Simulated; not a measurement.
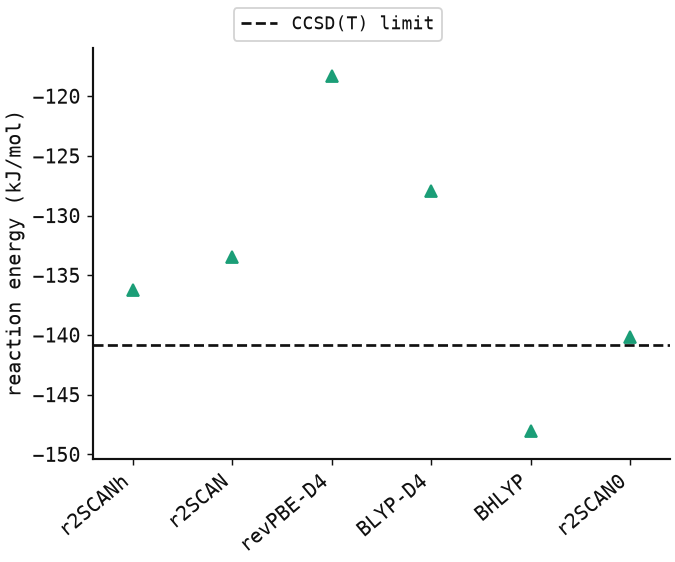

Electronic reaction energy of CH₄F₂Si (FC(F)[SiH3]) + SnH₄O ([OH][SnH3]) → SnSiH₆O ([SiH3][O][SnH3]) + CH₂F₂ (FCF) (SMILES in brackets) at several levels (functionals in def2-TZVPP unless a basis is named), isolated molecules at PBE0-D4 triple-zeta geometries, minima by their frequencies, no zero-point or thermal terms. The line is frozen-core CCSD(T) at the basis limit (MP2 extrapolated from triple and quadruple zeta, plus CCSD(T) less MP2 in a smaller set). No dispersion term is added to r2SCANh, r2SCAN, BHLYP and r2SCAN0. Core potentials past Kr.

### What do zero-point energy and temperature add?

Zero-point change 6.1 kJ/mol; at 298.15 K and 1 bar the CCSD(T) limit plus thermal terms gives an enthalpy of reaction of −134.8 and a free energy of −140.2 kJ/mol (harmonic PBE0-D4 modes, ideal gas).

### What range do the values span, the line included?

From −148.0 kJ/mol (BHLYP) to −118.3 kJ/mol (revPBE-D4).

Known limits of this run: outer-core shells are correlated without core-valence functions, which makes the correlated values less sure; spin-orbit coupling is left out, and with Sn it can shift these values.
